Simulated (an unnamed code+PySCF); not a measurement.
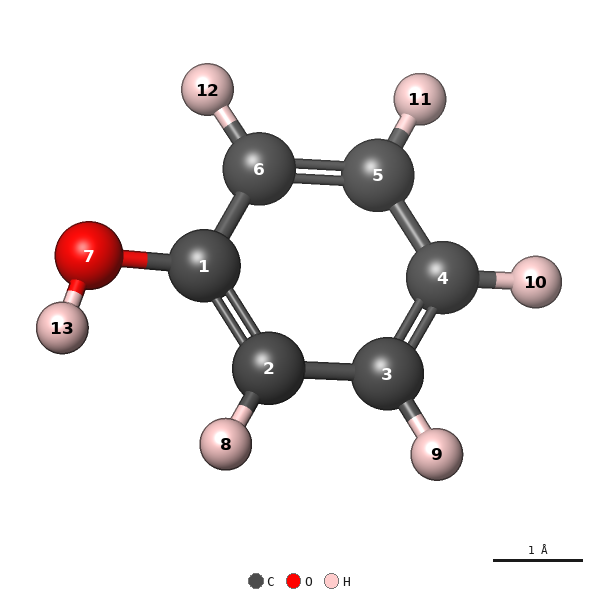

Simulated data, not a measurement (program: the unnamed code+PySCF).

Orthographic view with a scale bar. Geometry: a fixed input geometry, not necessarily a minimum.

Give an XYZ file in the frame of the picture: x to the right, y up, z towards the viewer, origin at the mean of the atomic positions.

```xyz
13
C6H6O
C   -1.10   0.11   0.26
C   -0.37  -1.05   0.51
C    0.98  -1.12   0.16
C    1.61  -0.02  -0.44
C    0.87   1.14  -0.68
C   -0.48   1.21  -0.33
O   -2.41   0.23   0.58
H   -0.86  -1.92   0.97
H    1.54  -2.03   0.35
H    2.66  -0.07  -0.71
H    1.35   2.00  -1.14
H   -1.07   2.11  -0.52
H   -2.71  -0.59   0.98
```
